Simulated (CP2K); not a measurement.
# A look at 60SiO₂–30CaO–10Al₂O₃ (mol %) glass

A 60SiO₂–30CaO–10Al₂O₃ (mol %) glass at 2.61 g/cm³. 87 atoms were melted at 4000 K with the pair potential of Pedone and co-workers (2006) and cooled to 300 K at 60 K/ps. After that the atoms were relaxed with PBE in CP2K in the fixed cell. The density was set from the start. The frame is the periodic cell; solids at its faces reach over the edge.

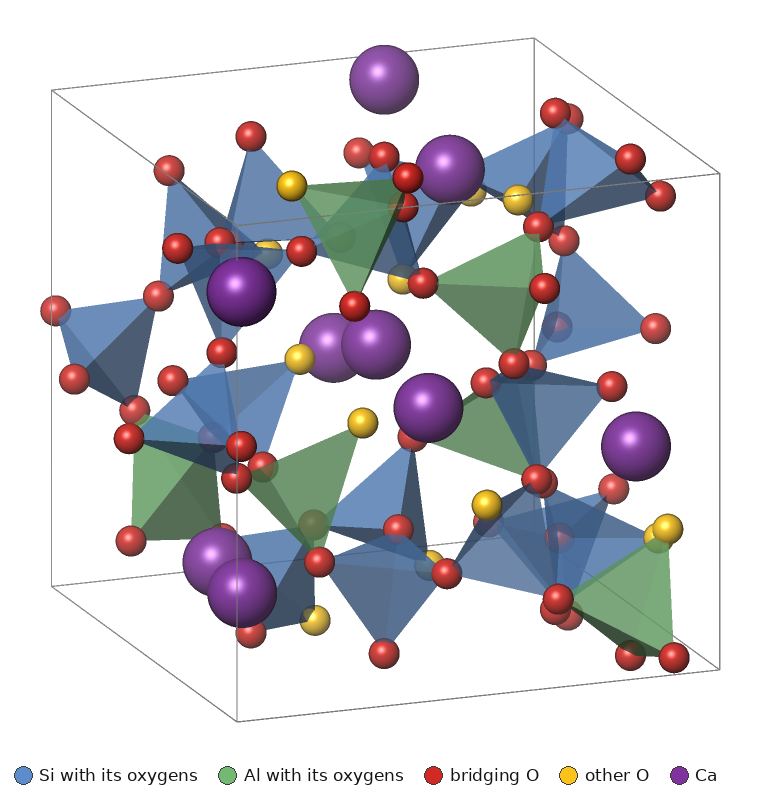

Each solid has a Si or Al atom inside and that atom's oxygens at its corners. 41 of the 54 oxygens (red) bridge: they belong to two or more such atoms. The other 13 (yellow) don't. Neighbouring polyhedra share one corner each, never an edge. From a yellow oxygen the nearest Ca is 2.3 Å away on average, from a red one 3.0 Å: Ca sits where the network is cut.

Unless a measurement is named, the values are calculated.

Cost of the run (CP2K, relaxation, PBE, Ca3Al2Si6O18, 87 atoms, k-mesh 1×1×1, basis DZVP-MOLOPT-SR-GTH): 7.4 min of wall time on 8 MPI ranks of Arm Neoverse V2, shared host.
